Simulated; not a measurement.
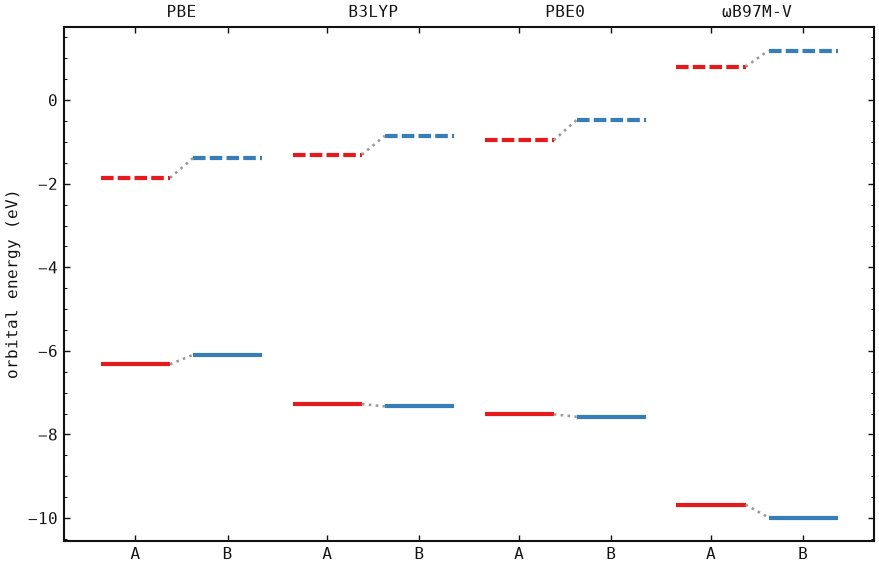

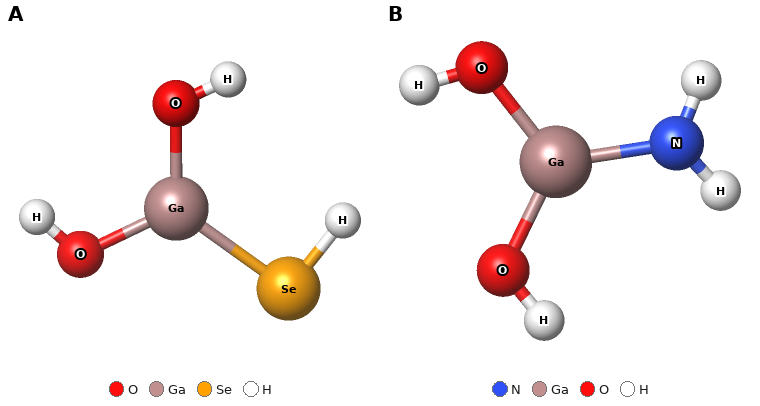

One change: A, GaH₃SeO₂ (SMILES [OH][Ga]([OH])[SeH]), becomes B, GaNH₄O₂ (SMILES [NH2][Ga]([OH])[OH]). SeH on Ga is replaced by NH₂. HOMO (solid) and LUMO (dashed) computed in def2-TZVPP at PBE0-D4/def2-TZVP geometries, both minima by their frequencies, gas phase. Empty levels above zero depend strongly on the basis.

What does the change do to HOMO and LUMO?

Answer. PBE: the HOMO rises by 0.23 eV, the LUMO rises by 0.47 eV, and the separation goes from 4.46 to 4.71 eV. B3LYP: the HOMO falls by 0.06 eV, the LUMO rises by 0.45 eV, and the separation goes from 5.97 to 6.48 eV. PBE0: the HOMO falls by 0.06 eV, the LUMO rises by 0.49 eV, and the separation goes from 6.56 to 7.10 eV. ωB97M-V: the HOMO falls by 0.31 eV, the LUMO rises by 0.39 eV, and the separation goes from 10.48 to 11.17 eV.

Do the functionals agree on the effect?

Answer. Not on every direction; the HOMO shift lies between −0.31 and 0.23 eV and the LUMO shift between 0.39 and 0.49 eV, while the separations themselves differ by up to 6.5 eV between functionals.
